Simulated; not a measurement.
Molecular dynamics of SiNH$_{3}$Cl$_{2}$ (part 2 of 3)

Continued. System: SiNH$_{3}$Cl$_{2}$. Method: RHF/def2-SVP. It belongs to a series of runs on one base structure; here: dynamics from the start.

Geometry of the input (Å):
```
Si -0.0027  -0.0130  0.0636
N  0.0571  -0.0932  1.7557
H  -0.7574  -0.3049  2.2990
H  0.7446  0.4088  2.2833
Cl 1.9364  -0.0033  -0.6304
Cl -0.9172  1.6981  -0.6658
H  -0.7431  -1.1458  -0.4903
```

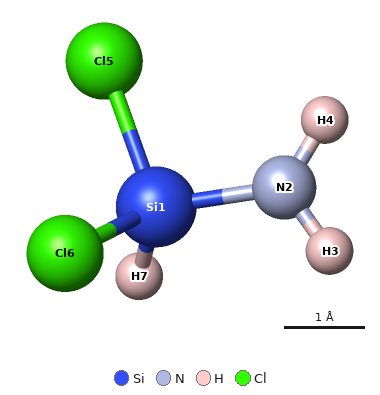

Figure 1. The geometry at step 171 of the log (ball-and-stick view, seen at a tilt; atoms are numbered from 1 in the order of the input).

## Log, continued
```
md step   107: t =    26.75 fs  T =    80.7 K  F+E_penalty+E_count = -34390.80744966 eV  E_kin = 0.052163 eV  conserved = -34390.75800712 eV  (26 SCF iters)
md step   108: t =    27.00 fs  T =    78.4 K  F+E_penalty+E_count = -34390.80591954 eV  E_kin = 0.050676 eV  conserved = -34390.75799642 eV  (26 SCF iters)
md step   109: t =    27.25 fs  T =    75.9 K  F+E_penalty+E_count = -34390.80427538 eV  E_kin = 0.049074 eV  conserved = -34390.75798609 eV  (26 SCF iters)
md step   110: t =    27.50 fs  T =    73.5 K  F+E_penalty+E_count = -34390.80268562 eV  E_kin = 0.047525 eV  conserved = -34390.75797706 eV  (34 SCF iters)
md step   111: t =    27.75 fs  T =    71.4 K  F+E_penalty+E_count = -34390.80129895 eV  E_kin = 0.046177 eV  conserved = -34390.75796997 eV  (25 SCF iters)
md step   112: t =    28.00 fs  T =    69.9 K  F+E_penalty+E_count = -34390.80023338 eV  E_kin = 0.045147 eV  conserved = -34390.75796511 eV  (25 SCF iters)
md step   113: t =    28.25 fs  T =    68.9 K  F+E_penalty+E_count = -34390.79957130 eV  E_kin = 0.044519 eV  conserved = -34390.75796243 eV  (25 SCF iters)
md step   114: t =    28.50 fs  T =    68.6 K  F+E_penalty+E_count = -34390.79935956 eV  E_kin = 0.044339 eV  conserved = -34390.75796166 eV  (25 SCF iters)
md step   115: t =    28.75 fs  T =    69.0 K  F+E_penalty+E_count = -34390.79961379 eV  E_kin = 0.044623 eV  conserved = -34390.75796235 eV  (24 SCF iters)
md step   116: t =    29.00 fs  T =    70.2 K  F+E_penalty+E_count = -34390.80032544 eV  E_kin = 0.045366 eV  conserved = -34390.75796396 eV  (25 SCF iters)
md step   117: t =    29.25 fs  T =    72.0 K  F+E_penalty+E_count = -34390.80147056 eV  E_kin = 0.046542 eV  conserved = -34390.75796593 eV  (26 SCF iters)
md step   118: t =    29.50 fs  T =    74.5 K  F+E_penalty+E_count = -34390.80301911 eV  E_kin = 0.048124 eV  conserved = -34390.75796770 eV  (26 SCF iters)
md step   119: t =    29.75 fs  T =    77.5 K  F+E_penalty+E_count = -34390.80494406 eV  E_kin = 0.050084 eV  conserved = -34390.75796880 eV  (25 SCF iters)
md step   120: t =    30.00 fs  T =    81.1 K  F+E_penalty+E_count = -34390.80722928 eV  E_kin = 0.052408 eV  conserved = -34390.75796886 eV  (26 SCF iters)
md step   121: t =    30.25 fs  T =    85.2 K  F+E_penalty+E_count = -34390.80987540 eV  E_kin = 0.055097 eV  conserved = -34390.75796771 eV  (26 SCF iters)
md step   122: t =    30.50 fs  T =    90.0 K  F+E_penalty+E_count = -34390.81290254 eV  E_kin = 0.058170 eV  conserved = -34390.75796543 eV  (26 SCF iters)
md step   123: t =    30.75 fs  T =    95.4 K  F+E_penalty+E_count = -34390.81634879 eV  E_kin = 0.061666 eV  conserved = -34390.75796239 eV  (26 SCF iters)
md step   124: t =    31.00 fs  T =   101.6 K  F+E_penalty+E_count = -34390.82026377 eV  E_kin = 0.065635 eV  conserved = -34390.75795933 eV  (26 SCF iters)
md step   125: t =    31.25 fs  T =   108.5 K  F+E_penalty+E_count = -34390.82469684 eV  E_kin = 0.070125 eV  conserved = -34390.75795725 eV  (25 SCF iters)
md step   126: t =    31.50 fs  T =   116.3 K  F+E_penalty+E_count = -34390.82968093 eV  E_kin = 0.075168 eV  conserved = -34390.75795733 eV  (25 SCF iters)
md step   127: t =    31.75 fs  T =   125.0 K  F+E_penalty+E_count = -34390.83521386 eV  E_kin = 0.080761 eV  conserved = -34390.75796068 eV  (26 SCF iters)
md step   128: t =    32.00 fs  T =   134.4 K  F+E_penalty+E_count = -34390.84124058 eV  E_kin = 0.086850 eV  conserved = -34390.75796817 eV  (26 SCF iters)
md step   129: t =    32.25 fs  T =   144.4 K  F+E_penalty+E_count = -34390.84764004 eV  E_kin = 0.093312 eV  conserved = -34390.75798009 eV  (26 SCF iters)
md step   130: t =    32.50 fs  T =   154.7 K  F+E_penalty+E_count = -34390.85422064 eV  E_kin = 0.099958 eV  conserved = -34390.75799605 eV  (26 SCF iters)
md step   131: t =    32.75 fs  T =   164.8 K  F+E_penalty+E_count = -34390.86072680 eV  E_kin = 0.106533 eV  conserved = -34390.75801488 eV  (26 SCF iters)
md step   132: t =    33.00 fs  T =   174.4 K  F+E_penalty+E_count = -34390.86685746 eV  E_kin = 0.112738 eV  conserved = -34390.75803478 eV  (26 SCF iters)
md step   133: t =    33.25 fs  T =   183.0 K  F+E_penalty+E_count = -34390.87229464 eV  E_kin = 0.118256 eV  conserved = -34390.75805353 eV  (25 SCF iters)
md step   134: t =    33.50 fs  T =   190.0 K  F+E_penalty+E_count = -34390.87673824 eV  E_kin = 0.122788 eV  conserved = -34390.75806888 eV  (26 SCF iters)
md step   135: t =    33.75 fs  T =   195.1 K  F+E_penalty+E_count = -34390.87994156 eV  E_kin = 0.126090 eV  conserved = -34390.75807893 eV  (25 SCF iters)
md step   136: t =    34.00 fs  T =   198.0 K  F+E_penalty+E_count = -34390.88174192 eV  E_kin = 0.127999 eV  conserved = -34390.75808233 eV  (24 SCF iters)
md step   137: t =    34.25 fs  T =   198.8 K  F+E_penalty+E_count = -34390.88208148 eV  E_kin = 0.128455 eV  conserved = -34390.75807860 eV  (35 SCF iters)
md step   138: t =    34.50 fs  T =   197.3 K  F+E_penalty+E_count = -34390.88101521 eV  E_kin = 0.127513 eV  conserved = -34390.75806814 eV  (25 SCF iters)
md step   139: t =    34.75 fs  T =   193.9 K  F+E_penalty+E_count = -34390.87870496 eV  E_kin = 0.125331 eV  conserved = -34390.75805214 eV  (25 SCF iters)
md step   140: t =    35.00 fs  T =   189.0 K  F+E_penalty+E_count = -34390.87540128 eV  E_kin = 0.122158 eV  conserved = -34390.75803237 eV  (25 SCF iters)
md step   141: t =    35.25 fs  T =   183.0 K  F+E_penalty+E_count = -34390.87141589 eV  E_kin = 0.118303 eV  conserved = -34390.75801088 eV  (25 SCF iters)
md step   142: t =    35.50 fs  T =   176.5 K  F+E_penalty+E_count = -34390.86708908 eV  E_kin = 0.114102 eV  conserved = -34390.75798976 eV  (25 SCF iters)
md step   143: t =    35.75 fs  T =   170.0 K  F+E_penalty+E_count = -34390.86275706 eV  E_kin = 0.109891 eV  conserved = -34390.75797146 eV  (25 SCF iters)
md step   144: t =    36.00 fs  T =   164.0 K  F+E_penalty+E_count = -34390.85871981 eV  E_kin = 0.105968 eV  conserved = -34390.75795629 eV  (25 SCF iters)
md step   145: t =    36.25 fs  T =   158.7 K  F+E_penalty+E_count = -34390.85522096 eV  E_kin = 0.102576 eV  conserved = -34390.75794577 eV  (25 SCF iters)
md step   146: t =    36.50 fs  T =   154.5 K  F+E_penalty+E_count = -34390.85243011 eV  E_kin = 0.099885 eV  conserved = -34390.75794027 eV  (25 SCF iters)
md step   147: t =    36.75 fs  T =   151.6 K  F+E_penalty+E_count = -34390.85043668 eV  E_kin = 0.097986 eV  conserved = -34390.75793968 eV  (25 SCF iters)
md step   148: t =    37.00 fs  T =   149.9 K  F+E_penalty+E_count = -34390.84925123 eV  E_kin = 0.096889 eV  conserved = -34390.75794349 eV  (25 SCF iters)
md step   149: t =    37.25 fs  T =   149.4 K  F+E_penalty+E_count = -34390.84881371 eV  E_kin = 0.096536 eV  conserved = -34390.75795084 eV  (25 SCF iters)
md step   150: t =    37.50 fs  T =   149.8 K  F+E_penalty+E_count = -34390.84900676 eV  E_kin = 0.096812 eV  conserved = -34390.75796068 eV  (26 SCF iters)
md step   151: t =    37.75 fs  T =   151.0 K  F+E_penalty+E_count = -34390.84967253 eV  E_kin = 0.097561 eV  conserved = -34390.75797186 eV  (26 SCF iters)
md step   152: t =    38.00 fs  T =   152.6 K  F+E_penalty+E_count = -34390.85063121 eV  E_kin = 0.098603 eV  conserved = -34390.75798322 eV  (26 SCF iters)
md step   153: t =    38.25 fs  T =   154.4 K  F+E_penalty+E_count = -34390.85169993 eV  E_kin = 0.099759 eV  conserved = -34390.75799366 eV  (26 SCF iters)
md step   154: t =    38.50 fs  T =   156.1 K  F+E_penalty+E_count = -34390.85271038 eV  E_kin = 0.100860 eV  conserved = -34390.75800225 eV  (26 SCF iters)
md step   155: t =    38.75 fs  T =   157.5 K  F+E_penalty+E_count = -34390.85352403 eV  E_kin = 0.101769 eV  conserved = -34390.75800827 eV  (26 SCF iters)
md step   156: t =    39.00 fs  T =   158.4 K  F+E_penalty+E_count = -34390.85404324 eV  E_kin = 0.102387 eV  conserved = -34390.75801136 eV  (26 SCF iters)
md step   157: t =    39.25 fs  T =   158.8 K  F+E_penalty+E_count = -34390.85421646 eV  E_kin = 0.102664 eV  conserved = -34390.75801097 eV  (25 SCF iters)
md step   158: t =    39.50 fs  T =   158.7 K  F+E_penalty+E_count = -34390.85403995 eV  E_kin = 0.102594 eV  conserved = -34390.75800873 eV  (25 SCF iters)
md step   159: t =    39.75 fs  T =   158.1 K  F+E_penalty+E_count = -34390.85354663 eV  E_kin = 0.102209 eV  conserved = -34390.75800496 eV  (25 SCF iters)
md step   160: t =    40.00 fs  T =   157.1 K  F+E_penalty+E_count = -34390.85279431 eV  E_kin = 0.101566 eV  conserved = -34390.75800085 eV  (25 SCF iters)
md step   161: t =    40.25 fs  T =   155.8 K  F+E_penalty+E_count = -34390.85184636 eV  E_kin = 0.100726 eV  conserved = -34390.75799770 eV  (25 SCF iters)
md step   162: t =    40.50 fs  T =   154.3 K  F+E_penalty+E_count = -34390.85075136 eV  E_kin = 0.099736 eV  conserved = -34390.75799667 eV  (24 SCF iters)
md step   163: t =    40.75 fs  T =   152.6 K  F+E_penalty+E_count = -34390.84952507 eV  E_kin = 0.098612 eV  conserved = -34390.75799850 eV  (25 SCF iters)
md step   164: t =    41.00 fs  T =   150.6 K  F+E_penalty+E_count = -34390.84813888 eV  E_kin = 0.097325 eV  conserved = -34390.75800327 eV  (25 SCF iters)
md step   165: t =    41.25 fs  T =   148.2 K  F+E_penalty+E_count = -34390.84651835 eV  E_kin = 0.095800 eV  conserved = -34390.75801047 eV  (35 SCF iters)
md step   166: t =    41.50 fs  T =   145.3 K  F+E_penalty+E_count = -34390.84455268 eV  E_kin = 0.093927 eV  conserved = -34390.75801872 eV  (25 SCF iters)
md step   167: t =    41.75 fs  T =   141.7 K  F+E_penalty+E_count = -34390.84211549 eV  E_kin = 0.091583 eV  conserved = -34390.75802623 eV  (25 SCF iters)
md step   168: t =    42.00 fs  T =   137.2 K  F+E_penalty+E_count = -34390.83909278 eV  E_kin = 0.088653 eV  conserved = -34390.75803103 eV  (24 SCF iters)
md step   169: t =    42.25 fs  T =   131.6 K  F+E_penalty+E_count = -34390.83541339 eV  E_kin = 0.085068 eV  conserved = -34390.75803140 eV  (25 SCF iters)
md step   170: t =    42.50 fs  T =   125.1 K  F+E_penalty+E_count = -34390.83107589 eV  E_kin = 0.080828 eV  conserved = -34390.75802620 eV  (24 SCF iters)
md step   171: t =    42.75 fs  T =   117.6 K  F+E_penalty+E_count = -34390.82616647 eV  E_kin = 0.076016 eV  conserved = -34390.75801509 eV  (26 SCF iters)
md step   172: t =    43.00 fs  T =   109.6 K  F+E_penalty+E_count = -34390.82086396 eV  E_kin = 0.070812 eV  conserved = -34390.75799869 eV  (26 SCF iters)
md step   173: t =    43.25 fs  T =   101.3 K  F+E_penalty+E_count = -34390.81543039 eV  E_kin = 0.065476 eV  conserved = -34390.75797844 eV  (26 SCF iters)
md step   174: t =    43.50 fs  T =    93.3 K  F+E_penalty+E_count = -34390.81018835 eV  E_kin = 0.060327 eV  conserved = -34390.75795644 eV  (25 SCF iters)
md step   175: t =    43.75 fs  T =    86.2 K  F+E_penalty+E_count = -34390.80548838 eV  E_kin = 0.055715 eV  conserved = -34390.75793507 eV  (26 SCF iters)
md step   176: t =    44.00 fs  T =    80.4 K  F+E_penalty+E_count = -34390.80167150 eV  E_kin = 0.051979 eV  conserved = -34390.75791667 eV  (26 SCF iters)
md step   177: t =    44.25 fs  T =    76.5 K  F+E_penalty+E_count = -34390.79903229 eV  E_kin = 0.049412 eV  conserved = -34390.75790321 eV  (26 SCF iters)
md step   178: t =    44.50 fs  T =    74.6 K  F+E_penalty+E_count = -34390.79778754 eV  E_kin = 0.048232 eV  conserved = -34390.75789605 eV  (26 SCF iters)
md step   179: t =    44.75 fs  T =    75.1 K  F+E_penalty+E_count = -34390.79805437 eV  E_kin = 0.048557 eV  conserved = -34390.75789581 eV  (26 SCF iters)
md step   180: t =    45.00 fs  T =    78.0 K  F+E_penalty+E_count = -34390.79983982 eV  E_kin = 0.050395 eV  conserved = -34390.75790235 eV  (26 SCF iters)
md step   181: t =    45.25 fs  T =    83.0 K  F+E_penalty+E_count = -34390.80304233 eV  E_kin = 0.053648 eV  conserved = -34390.75791489 eV  (26 SCF iters)
md step   182: t =    45.50 fs  T =    89.9 K  F+E_penalty+E_count = -34390.80746375 eV  E_kin = 0.058120 eV  conserved = -34390.75793210 eV  (26 SCF iters)
md step   183: t =    45.75 fs  T =    98.3 K  F+E_penalty+E_count = -34390.81282966 eV  E_kin = 0.063541 eV  conserved = -34390.75795237 eV  (25 SCF iters)
md step   184: t =    46.00 fs  T =   107.7 K  F+E_penalty+E_count = -34390.81881499 eV  E_kin = 0.069587 eV  conserved = -34390.75797390 eV  (24 SCF iters)
md step   185: t =    46.25 fs  T =   117.5 K  F+E_penalty+E_count = -34390.82507227 eV  E_kin = 0.075914 eV  conserved = -34390.75799494 eV  (25 SCF iters)
md step   186: t =    46.50 fs  T =   127.2 K  F+E_penalty+E_count = -34390.83125979 eV  E_kin = 0.082182 eV  conserved = -34390.75801385 eV  (25 SCF iters)
md step   187: t =    46.75 fs  T =   136.3 K  F+E_penalty+E_count = -34390.83706769 eV  E_kin = 0.088082 eV  conserved = -34390.75802928 eV  (24 SCF iters)
md step   188: t =    47.00 fs  T =   144.5 K  F+E_penalty+E_count = -34390.84224029 eV  E_kin = 0.093359 eV  conserved = -34390.75804015 eV  (25 SCF iters)
md step   189: t =    47.25 fs  T =   151.4 K  F+E_penalty+E_count = -34390.84659350 eV  E_kin = 0.097829 eV  conserved = -34390.75804576 eV  (24 SCF iters)
md step   190: t =    47.50 fs  T =   156.9 K  F+E_penalty+E_count = -34390.85002621 eV  E_kin = 0.101390 eV  conserved = -34390.75804585 eV  (25 SCF iters)
md step   191: t =    47.75 fs  T =   161.0 K  F+E_penalty+E_count = -34390.85252471 eV  E_kin = 0.104026 eV  conserved = -34390.75804063 eV  (26 SCF iters)
md step   192: t =    48.00 fs  T =   163.7 K  F+E_penalty+E_count = -34390.85415953 eV  E_kin = 0.105807 eV  conserved = -34390.75803090 eV  (26 SCF iters)
md step   193: t =    48.25 fs  T =   165.4 K  F+E_penalty+E_count = -34390.85507403 eV  E_kin = 0.106874 eV  conserved = -34390.75801768 eV  (35 SCF iters)
md step   194: t =    48.50 fs  T =   166.2 K  F+E_penalty+E_count = -34390.85546624 eV  E_kin = 0.107422 eV  conserved = -34390.75800263 eV  (26 SCF iters)
md step   195: t =    48.75 fs  T =   166.6 K  F+E_penalty+E_count = -34390.85556390 eV  E_kin = 0.107677 eV  conserved = -34390.75798752 eV  (25 SCF iters)
md step   196: t =    49.00 fs  T =   166.9 K  F+E_penalty+E_count = -34390.85559658 eV  E_kin = 0.107866 eV  conserved = -34390.75797415 eV  (25 SCF iters)
md step   197: t =    49.25 fs  T =   167.4 K  F+E_penalty+E_count = -34390.85576773 eV  E_kin = 0.108192 eV  conserved = -34390.75796405 eV  (25 SCF iters)
md step   198: t =    49.50 fs  T =   168.4 K  F+E_penalty+E_count = -34390.85623128 eV  E_kin = 0.108807 eV  conserved = -34390.75795821 eV  (25 SCF iters)
md step   199: t =    49.75 fs  T =   169.9 K  F+E_penalty+E_count = -34390.85707614 eV  E_kin = 0.109801 eV  conserved = -34390.75795689 eV  (25 SCF iters)
md step   200: t =    50.00 fs  T =   172.0 K  F+E_penalty+E_count = -34390.85832251 eV  E_kin = 0.111193 eV  conserved = -34390.75796023 eV  (25 SCF iters)
md step   201: t =    50.25 fs  T =   174.8 K  F+E_penalty+E_count = -34390.85992667 eV  E_kin = 0.112945 eV  conserved = -34390.75796591 eV  (24 SCF iters)
md step   202: t =    50.50 fs  T =   177.9 K  F+E_penalty+E_count = -34390.86180204 eV  E_kin = 0.114969 eV  conserved = -34390.75797295 eV  (24 SCF iters)
md step   203: t =    50.75 fs  T =   181.3 K  F+E_penalty+E_count = -34390.86384090 eV  E_kin = 0.117161 eV  conserved = -34390.75797968 eV  (25 SCF iters)
md step   204: t =    51.00 fs  T =   184.8 K  F+E_penalty+E_count = -34390.86594090 eV  E_kin = 0.119419 eV  conserved = -34390.75798464 eV  (24 SCF iters)
md step   205: t =    51.25 fs  T =   188.3 K  F+E_penalty+E_count = -34390.86802758 eV  E_kin = 0.121671 eV  conserved = -34390.75798688 eV  (25 SCF iters)
md step   206: t =    51.50 fs  T =   191.7 K  F+E_penalty+E_count = -34390.87006898 eV  E_kin = 0.123884 eV  conserved = -34390.75798614 eV  (26 SCF iters)
md step   207: t =    51.75 fs  T =   195.1 K  F+E_penalty+E_count = -34390.87207993 eV  E_kin = 0.126073 eV  conserved = -34390.75798282 eV  (25 SCF iters)
md step   208: t =    52.00 fs  T =   198.5 K  F+E_penalty+E_count = -34390.87411554 eV  E_kin = 0.128292 eV  conserved = -34390.75797792 eV  (26 SCF iters)
md step   209: t =    52.25 fs  T =   202.1 K  F+E_penalty+E_count = -34390.87625570 eV  E_kin = 0.130620 eV  conserved = -34390.75797292 eV  (26 SCF iters)
md step   210: t =    52.50 fs  T =   206.0 K  F+E_penalty+E_count = -34390.87858347 eV  E_kin = 0.133138 eV  conserved = -34390.75796907 eV  (26 SCF iters)
md step   211: t =    52.75 fs  T =   210.3 K  F+E_penalty+E_count = -34390.88116303 eV  E_kin = 0.135910 eV  conserved = -34390.75796763 eV  (26 SCF iters)
md step   212: t =    53.00 fs  T =   215.0 K  F+E_penalty+E_count = -34390.88401898 eV  E_kin = 0.138961 eV  conserved = -34390.75796891 eV  (26 SCF iters)
md step   213: t =    53.25 fs  T =   220.1 K  F+E_penalty+E_count = -34390.88712499 eV  E_kin = 0.142263 eV  conserved = -34390.75797447 eV  (25 SCF iters)
md step   214: t =    53.50 fs  T =   225.5 K  F+E_penalty+E_count = -34390.89039449 eV  E_kin = 0.145730 eV  conserved = -34390.75798359 eV  (25 SCF iters)
md step   215: t =    53.75 fs  T =   230.9 K  F+E_penalty+E_count = -34390.89368538 eV  E_kin = 0.149221 eV  conserved = -34390.75799545 eV  (25 SCF iters)
md step   216: t =    54.00 fs  T =   236.0 K  F+E_penalty+E_count = -34390.89681008 eV  E_kin = 0.152550 eV  conserved = -34390.75800910 eV  (25 SCF iters)
md step   217: t =    54.25 fs  T =   240.6 K  F+E_penalty+E_count = -34390.89955110 eV  E_kin = 0.155500 eV  conserved = -34390.75802332 eV  (25 SCF iters)
md step   218: t =    54.50 fs  T =   244.2 K  F+E_penalty+E_count = -34390.90168063 eV  E_kin = 0.157843 eV  conserved = -34390.75803678 eV  (25 SCF iters)
md step   219: t =    54.75 fs  T =   246.6 K  F+E_penalty+E_count = -34390.90298141 eV  E_kin = 0.159363 eV  conserved = -34390.75804824 eV  (25 SCF iters)
md step   220: t =    55.00 fs  T =   247.4 K  F+E_penalty+E_count = -34390.90326700 eV  E_kin = 0.159874 eV  conserved = -34390.75805647 eV  (25 SCF iters)
md step   221: t =    55.25 fs  T =   246.4 K  F+E_penalty+E_count = -34390.90240043 eV  E_kin = 0.159236 eV  conserved = -34390.75806068 eV  (34 SCF iters)
md step   222: t =    55.50 fs  T =   243.5 K  F+E_penalty+E_count = -34390.90030896 eV  E_kin = 0.157378 eV  conserved = -34390.75806011 eV  (25 SCF iters)
md step   223: t =    55.75 fs  T =   238.7 K  F+E_penalty+E_count = -34390.89699523 eV  E_kin = 0.154299 eV  conserved = -34390.75805441 eV  (25 SCF iters)
md step   224: t =    56.00 fs  T =   232.2 K  F+E_penalty+E_count = -34390.89254299 eV  E_kin = 0.150082 eV  conserved = -34390.75804364 eV  (25 SCF iters)
md step   225: t =    56.25 fs  T =   224.2 K  F+E_penalty+E_count = -34390.88711642 eV  E_kin = 0.144888 eV  conserved = -34390.75802825 eV  (25 SCF iters)
md step   226: t =    56.50 fs  T =   215.0 K  F+E_penalty+E_count = -34390.88095266 eV  E_kin = 0.138954 eV  conserved = -34390.75800921 eV  (25 SCF iters)
md step   227: t =    56.75 fs  T =   205.1 K  F+E_penalty+E_count = -34390.87434660 eV  E_kin = 0.132571 eV  conserved = -34390.75798791 eV  (25 SCF iters)
md step   228: t =    57.00 fs  T =   195.1 K  F+E_penalty+E_count = -34390.86762839 eV  E_kin = 0.126068 eV  conserved = -34390.75796619 eV  (25 SCF iters)
md step   229: t =    57.25 fs  T =   185.3 K  F+E_penalty+E_count = -34390.86113499 eV  E_kin = 0.119779 eV  conserved = -34390.75794607 eV  (25 SCF iters)
md step   230: t =    57.50 fs  T =   176.4 K  F+E_penalty+E_count = -34390.85517825 eV  E_kin = 0.114014 eV  conserved = -34390.75792959 eV  (25 SCF iters)
md step   231: t =    57.75 fs  T =   168.7 K  F+E_penalty+E_count = -34390.85001330 eV  E_kin = 0.109029 eV  conserved = -34390.75791849 eV  (25 SCF iters)
md step   232: t =    58.00 fs  T =   162.5 K  F+E_penalty+E_count = -34390.84581169 eV  E_kin = 0.104995 eV  conserved = -34390.75791390 eV  (24 SCF iters)
md step   233: t =    58.25 fs  T =   157.8 K  F+E_penalty+E_count = -34390.84264368 eV  E_kin = 0.101982 eV  conserved = -34390.75791619 eV  (25 SCF iters)
md step   234: t =    58.50 fs  T =   154.7 K  F+E_penalty+E_count = -34390.84047305 eV  E_kin = 0.099958 eV  conserved = -34390.75792478 eV  (25 SCF iters)
md step   235: t =    58.75 fs  T =   152.9 K  F+E_penalty+E_count = -34390.83916594 eV  E_kin = 0.098790 eV  conserved = -34390.75793831 eV  (25 SCF iters)
```

Run time: the run behind this (7 atoms in its input) took 6.3 min of wall time on one thread of Intel Xeon Platinum 8259CL (Skylake/Cascade Lake), with a peak memory of 0.17 GiB. Command: `dft run input.yaml --threads 1 --pin off --max-ram 2048MiB --backend cpu --events-out ev --progress --plain --runs-dir out`. The host was shared, so the time is rough. The program was a development build.
